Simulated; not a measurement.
# Atoms in SrZrO₃

SrZrO₃ (space group Imma, No. 74), a = 5.739 Å, b = 8.060 Å and c = 5.769 Å. The picture shows the structure after relaxing cell and atoms with LDA.

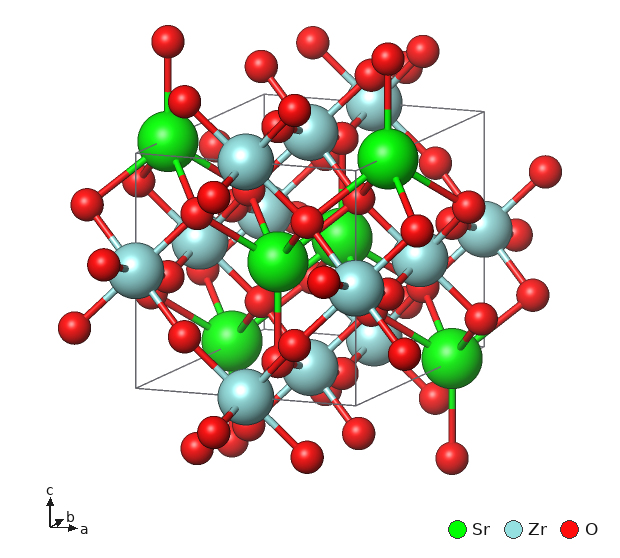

Thin lines mark the conventional cell. Atoms beyond the cell are drawn where they complete the neighbours of those inside.

## Exercises

1. How many O atoms surround each Sr, and how far away?
2. By how many O atoms is Zr surrounded, and in which shape?

## Answers

1. Five O, 2.45–2.56 Å away.
2. Six O, at the corners of an octahedron, 2.07–2.08 Å away.

The structure was constructed for the calculation and doesn't come from an experiment.

Run time: 6 s on 4 threads of Intel Xeon 6975P-C (Granite Rapids), shared host (cell relaxation, LDA, SrZrO3, 10 atoms, k-mesh 6×6×6, cutoff 420 eV).
